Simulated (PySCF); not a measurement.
# Run report: C$_{3}$H$_{10}$As$_{2}$, NMR shielding calculation

System: C$_{3}$H$_{10}$As$_{2}$.
Method: GIAO PBE0/def2-SVP NMR shielding, non-relativistic, gas phase (PySCF 2.14.0).

The geometry comes from this level: GFN2-xTB. Figures and captions count atoms from 1; the log counts them from 0 in places.

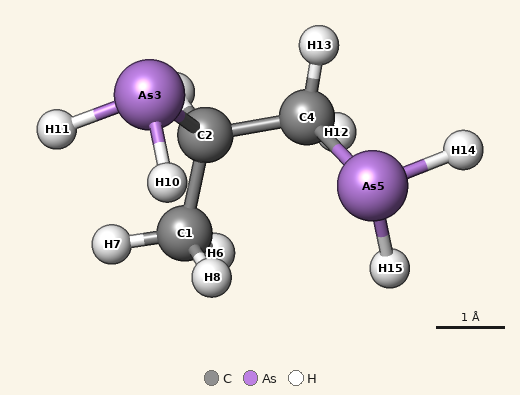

Fig. 1: The structure as given in the input (ball-and-stick view, seen at a tilt; atoms are numbered from 1 in the order of the input). Bond lengths as drawn: As–C 1.99 to 2.00 Å, As–H 1.50 to 1.51 Å, C–C 1.52 Å and C–H 1.09 to 1.10 Å.

## Results in brief

- outcome: converged
- total energy: −4590.733225 hartree
- HOMO: −7.09 eV
- LUMO: 0.24 eV
- dipole moment: 1.66 D
- isotropic shielding, C: 165.6 to 170.5 ppm
- isotropic shielding, As: 1726.5 to 1866.8 ppm
- isotropic shielding, H: 28.3 to 30.5 ppm
- hardware: 1 CPU thread, shared host
- wall time: 37 s
- peak memory: 0.8 GiB

## Notes

Settings chosen away from the usual ones: PBE0/def2-SVP. Spin–orbit coupling is left out, which matters for the heavy atoms.

## Input
```
{"job": {"kind": "nmr", "xc": "PBE0", "basis": "def2-SVP", "pop": true}, "charge": 0, "multiplicity": 1}
C     -1.256695    -0.549468     0.511192
C     -0.474988    -0.068751    -0.701793
As    -0.652729     1.901194    -0.995968
C      0.994795    -0.461755    -0.610626
As     1.943449     0.365882     0.924939
H     -1.153756    -1.629145     0.636175
H     -2.316885    -0.314659     0.407209
H     -0.884277    -0.062779     1.417114
H     -0.900305    -0.544970    -1.600795
H     -0.609002     2.250889     0.468122
H     -2.160023     1.875425    -0.918241
H      1.094616    -1.552438    -0.562206
H      1.514925    -0.126984    -1.518217
H      3.233896    -0.342873     0.614864
H      1.622564    -0.731578     1.906318
```

The first line tells a small driver script what to run in PySCF; the rest is the geometry in Å.

Command:
```bash
OMP_NUM_THREADS=1 python <driver script> task.json out
```

## Log
```
coarse grid: 54928 points
cycle   1  E = -4590.7068244916  dE = -1.283e+00  |g| = 3.410e-01  |ddm| = 3.741e+00
cycle   2  E = -4590.6978332435  dE =  8.991e-03  |g| = 3.774e-01  |ddm| = 7.458e-01
cycle   3  E = -4590.7316962358  dE = -3.386e-02  |g| = 7.132e-02  |ddm| = 4.419e-01
cycle   4  E = -4590.7330989420  dE = -1.403e-03  |g| = 1.708e-02  |ddm| = 1.017e-01
cycle   5  E = -4590.7331685776  dE = -6.964e-05  |g| = 5.549e-03  |ddm| = 1.998e-02
cycle   6  E = -4590.7331761245  dE = -7.547e-06  |g| = 6.877e-04  |ddm| = 6.024e-03
final grid: 113496 points
cycle   7  E = -4590.7332246596  dE = -9.819e-08  |g| = 6.624e-04  |ddm| = 3.583e-03
cycle   8  E = -4590.7332246426  dE =  1.699e-08  |g| = 7.126e-04  |ddm| = 1.695e-03
cycle   9  E = -4590.7332247778  dE = -1.352e-07  |g| = 7.243e-05  |ddm| = 8.475e-04
cycle  10  E = -4590.7332247789  dE = -1.097e-09  |g| = 1.128e-05  |ddm| = 8.250e-05
cycle  11  E = -4590.7332247789  dE = -3.274e-11  |g| = 5.590e-06  |ddm| = 1.951e-05
```

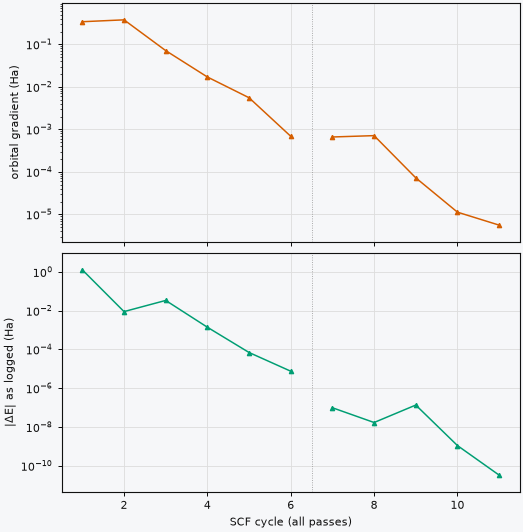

Fig. 2: Convergence of the self-consistent field: orbital gradient and size of the energy change against the SCF cycle. The dotted line marks the change from a coarse to the final integration grid. The first 6 cycles use a coarse grid, the final grid takes over at cycle 7, and the field converges after 11 cycles in all.

```
converged SCF energy = -4590.7332247789

GIAO shielding tensors (ppm)
atom      isotropic    diamagn.    paramagn.     s11        s22        s33       span
  0 C      165.595     246.241     -80.646    145.471    159.601    191.713     46.242
  1 C      166.348     245.283     -78.935    152.699    170.862    175.485     22.786
  2 As    1726.496    2873.216   -1146.720   1550.441   1617.438   2011.609    461.168
  3 C      170.522     246.176     -75.654    157.693    162.779    191.095     33.402
  4 As    1866.776    2873.087   -1006.311   1719.292   1846.306   2034.730    315.438
  5 H       30.480      31.075      -0.594     25.812     27.134     38.495     12.683
  6 H       30.186      30.634      -0.448     25.026     28.878     36.655     11.629
  7 H       30.416      32.103      -1.687     26.943     30.740     33.565      6.622
  8 H       29.481      30.708      -1.227     25.166     26.968     36.308     11.141
  9 H       28.328      29.500      -1.173     21.192     26.967     36.824     15.633
 10 H       28.641      29.399      -0.758     21.768     24.633     39.524     17.756
 11 H       29.232      31.194      -1.963     22.501     28.559     36.634     14.133
 12 H       29.994      30.380      -0.386     24.039     29.148     36.795     12.756
 13 H       28.932      28.669       0.263     21.655     23.956     41.186     19.531
 14 H       28.742      29.934      -1.192     20.883     25.284     40.060     19.177
```

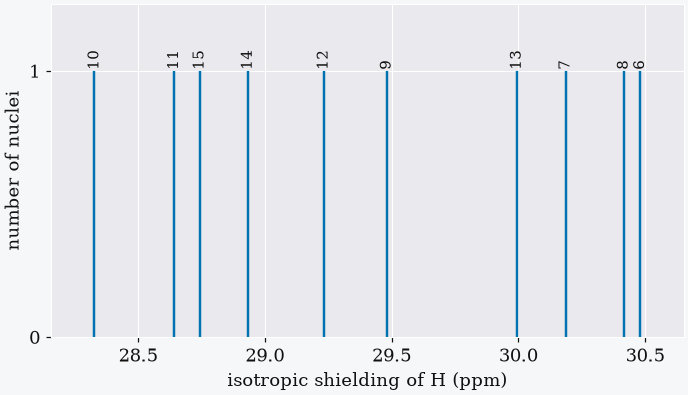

Fig. 3: Isotropic shieldings of the hydrogen nuclei in this fixed geometry, labelled by atom number; shielding grows to the right, so chemical shift grows to the left. The least shielded is H10 (28.3 ppm), the most shielded H6 (30.5 ppm).

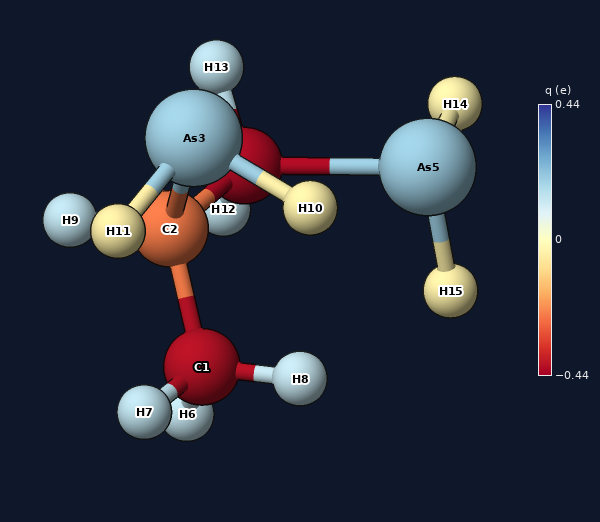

Fig. 4: IAO charges, as the colour of each atom (ball-and-stick view, seen at a tilt; atoms are numbered from 1 in the order of the input). By element: C −0.41 to −0.24, As +0.19 and H −0.04 to +0.14 e.

Hardware used: one thread of Intel Xeon at 2.7 GHz. The machine was shared with other jobs.
